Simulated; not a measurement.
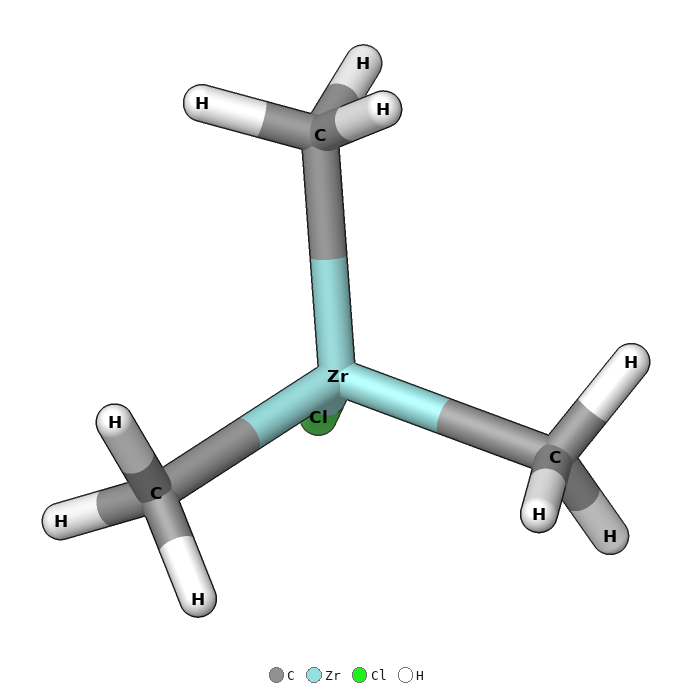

Starting geometry of the run.

Input:

```yaml
crystal:
  periodic: [false, false, false]
  atoms:
    - {symbol: C, position_ang: [-1.387972, 1.526517, -0.070888]}
    - {symbol: Zr, position_ang: [0.101580, -0.006694, -0.605019]}
    - {symbol: C, position_ang: [1.938446, 0.435406, 0.529844]}
    - {symbol: C, position_ang: [-0.651422, -1.958712, 0.085809]}
    - {symbol: Cl, position_ang: [0.523469, -0.021719, -2.923720]}
    - {symbol: H, position_ang: [-2.376732, 1.074381, 0.075684]}
    - {symbol: H, position_ang: [-1.103309, 2.018349, 0.868455]}
    - {symbol: H, position_ang: [-1.483684, 2.300821, -0.839981]}
    - {symbol: H, position_ang: [2.047819, 1.515727, 0.686695]}
    - {symbol: H, position_ang: [1.900016, -0.042900, 1.517322]}
    - {symbol: H, position_ang: [2.839451, 0.078456, 0.018547]}
    - {symbol: H, position_ang: [-1.461644, -1.823942, 0.813949]}
    - {symbol: H, position_ang: [0.150071, -2.523045, 0.579392]}
    - {symbol: H, position_ang: [-1.036068, -2.572674, -0.736089]}
basis:
  gaussian: {orbitals: def2-SVP}
hamiltonian: {xc: {name: r2SCAN}}
md: {timestep: 1 fs, n_steps: 20, ensemble: nvt_nose_hoover, temperature: 700, initial_velocities: maxwell_boltzmann, seed: 107}
```

It was started with:

```sh
dft run in.yaml --threads 4 --pin off --events-out ev --progress --plain --max-ram 11315MiB
```

What the program printed (its end):

```
mean field -17053.88956878 eV, -626.7188821112 hartree, gradient 2.9e-5 eV, S^2 0.000000; 1 other end points of the search recorded, 0 dependent functions left out
the calculation of the forces begins
reference -17053.88960118 eV, -626.7188833019 hartree; 28, 28 occupied and 108, 108 virtual orbitals, 1469 factors
md step    20: t =    20.00 fs  T =   313.1 K  F+E_penalty+E_count = -17053.88956878 eV  E_kin = 0.485679 eV  conserved = -17053.41004514 eV  (33 SCF iters)
Total energy: -17053.88960118 eV, -626.7188833019 hartree
Atom 0 at    -1.306991     1.502006    -0.093438 Å, force    -1.416690     0.535299    -0.320935 eV/Å
Atom 1 at     0.029447     0.001275    -0.598104 Å, force     1.929233    -2.018899     0.853313 eV/Å
Atom 2 at     2.089245     0.510293     0.414513 Å, force    -1.811184    -1.674064     1.987607 eV/Å
Atom 3 at    -0.704857    -2.075922     0.115758 Å, force    -0.389751     0.019407    -0.955507 eV/Å
Atom 4 at     0.614192     0.004994    -2.884783 Å, force    -0.137590     0.009050    -0.178355 eV/Å
Atom 5 at    -2.131927     1.143255     0.551766 Å, force     0.059648     0.127234    -0.027489 eV/Å
Atom 6 at    -0.609113     2.120093     0.488733 Å, force     0.003493     0.564195     0.066544 eV/Å
Atom 7 at    -1.715447     1.983816    -1.015820 Å, force     0.215696     0.190218     0.608665 eV/Å
Atom 8 at     2.441082     1.525450     0.414717 Å, force     0.283261     0.930859    -0.066829 eV/Å
Atom 9 at     2.248050     0.065379     1.496268 Å, force    -0.485610     0.836053    -1.676580 eV/Å
Atom 10 at     2.723345    -0.102180    -0.199139 Å, force     0.859973    -0.475994    -0.786800 eV/Å
Atom 11 at    -1.591515    -2.350916     0.751137 Å, force     0.262024     0.547017    -0.570880 eV/Å
Atom 12 at     0.116699    -2.558974     0.653509 Å, force     0.640213    -0.109643     0.130323 eV/Å
Atom 13 at    -0.793098    -2.665035    -0.866316 Å, force    -0.012715     0.519268     0.936923 eV/Å
Dipole moment:    -0.235377     0.098049     0.323467 e Å
```

Self-consistency was reached.

Timing: a run of the calculation behind this (14 atoms in its input) took 90 s of wall time on 4 threads of Arm Neoverse V2. The host was shared, so the time is rough. The program was a development build.
